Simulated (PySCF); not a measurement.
## Electronic structure of C2H10Si3 (SMILES [SiH3]C[Si]C[SiH3]) (triplet) in real space

Input

```
{"job": {"kind": "epr"}, "charge": 0, "multiplicity": 3}
Si    -1.033037    -0.185817     1.324262
C     -1.731607     0.341271    -0.358073
Si    -1.186078    -0.815156    -1.745553
C      0.828907    -0.528179     1.446165
Si     1.857669     0.963769     0.923280
H     -1.445696     1.382159    -0.589500
H     -2.832844     0.312482    -0.300667
H     -1.714250    -2.190088    -1.493614
H     -1.683794    -0.336190    -3.074022
H      0.306415    -0.887424    -1.810289
H      1.091617    -1.414318     0.842286
H      1.069637    -0.768363     2.495339
H      3.318581     0.632793     0.903964
H      1.628883     2.092331     1.875284
H      1.465410     1.413084    -0.448222
```

Run with:

```sh
OMP_NUM_THREADS=1 python cluster_run.py task.json out
```

Geometry: PBE0-D3(BJ)/def2-SVP.

Method: UKS B3LYP, IGLO-III on C Si, pcH-1 on H, non-relativistic, mean-field spin-orbit, GIAO (PySCF).

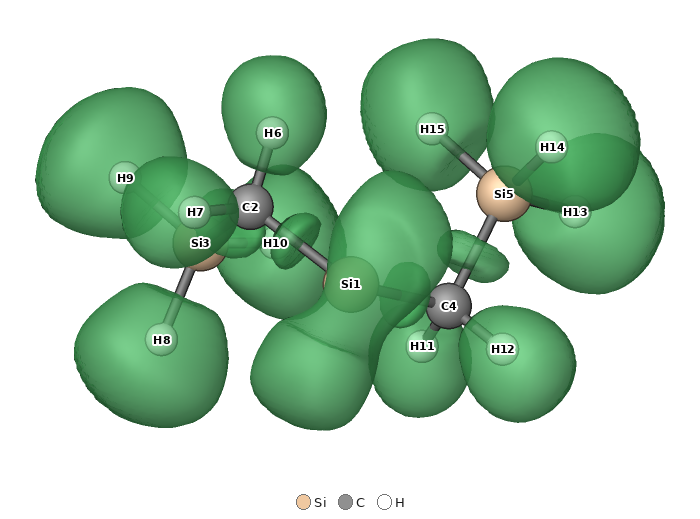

Figure 1. Isosurface of the electron localisation function at 0.85 (green), seen from one side. Only the valence region is drawn (cores and ρ < 0.01 e/Å³ removed).

Q: Describe the localisation domains.

A: The surface consists of four regions between bonded C–Si atoms (shared pairs), ten regions around hydrogen nuclei and one lobe on Si, pointing away from the bonds (non-bonding electrons).


C–Si (1.89 Å): the ELF peaks at about 0.95 between the atoms, as expected for a shared electron pair. C–H (1.10 Å): the ELF climbs to about 1 towards the hydrogen, as it does in any bond to H; an ordinary covalent bond to hydrogen.

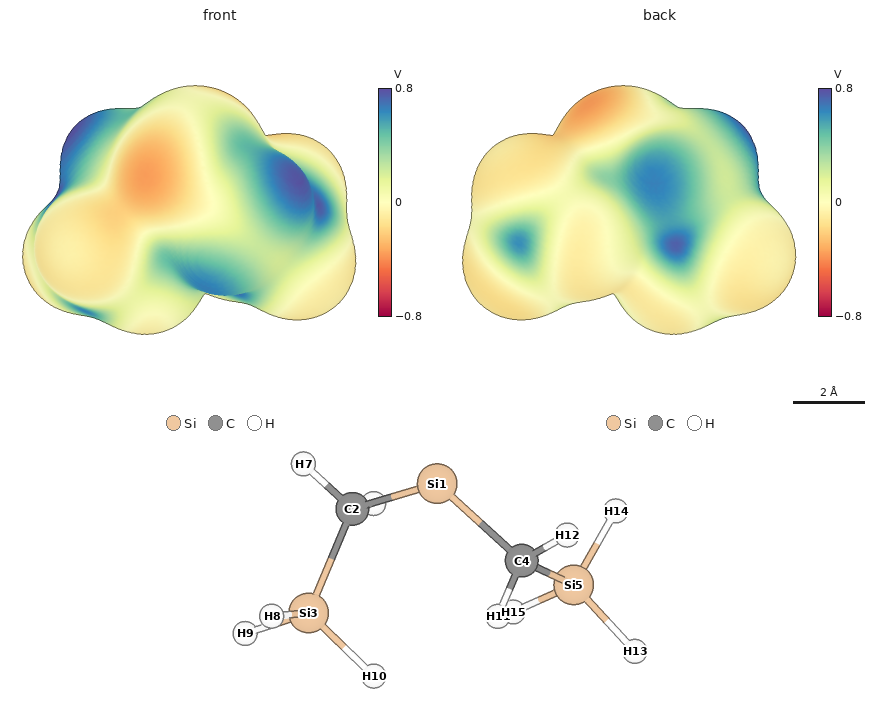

Figure 2. The molecular electrostatic potential painted on the density surface at 0.001 e/bohr³, seen from the front and from behind; the colour scale runs from red (negative) to blue (positive). The bare structure is drawn below in the same view.

Q: Describe the electrostatic potential map.

A: The most negative region (about −0.4 V, or −9 kcal/mol for a unit charge) lies over Si1, the most positive (about +0.8 V, or +18 kcal/mol for a unit charge) over Si3, Si5, H7 and H12.

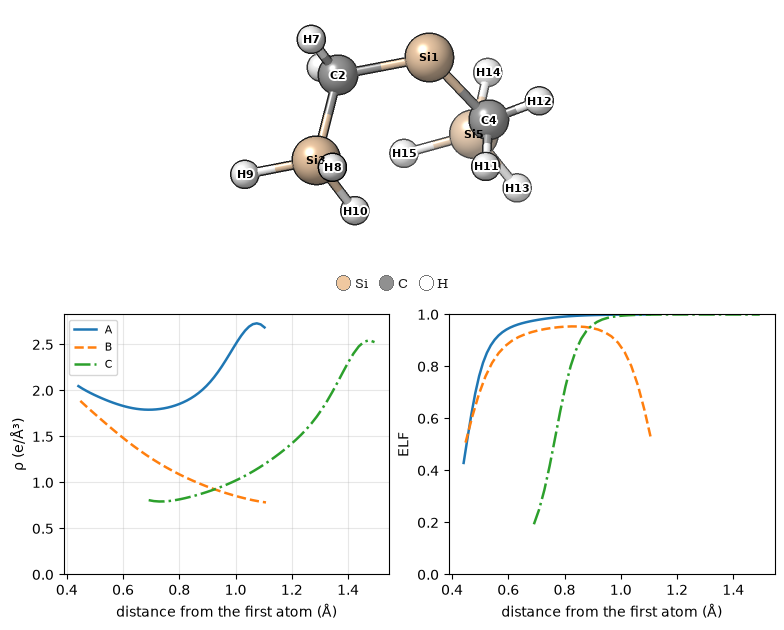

Figure 3. Total electron density and electron localisation function along straight lines between neighbouring atoms. The curves leave out the atomic cores. The structure is drawn too.

Q: Which curve belongs to which contact (C–H, C–Si and Si–H)? The first atom named is at distance zero.

A: Curve A: C–H (1.10 Å): the density is about 1.9 e/Å³ at the midpoint; the ELF climbs to about 1 towards the hydrogen: an ordinary covalent bond to hydrogen. Curve B: C–Si (1.89 Å): the density is about 0.91 e/Å³ at the midpoint; the ELF peaks at about 0.95 between the atoms; a shared electron pair. Curve C: Si–H (1.49 Å): ρ is about 0.79 e/Å³ halfway; the ELF climbs to about 1 towards the hydrogen.

Run time: the PySCF run behind this (15 atoms in its input) took 95 s on one thread of Arm Neoverse V2, with a peak memory of 0.98 GiB. The host was shared with other jobs, which can slow a run.
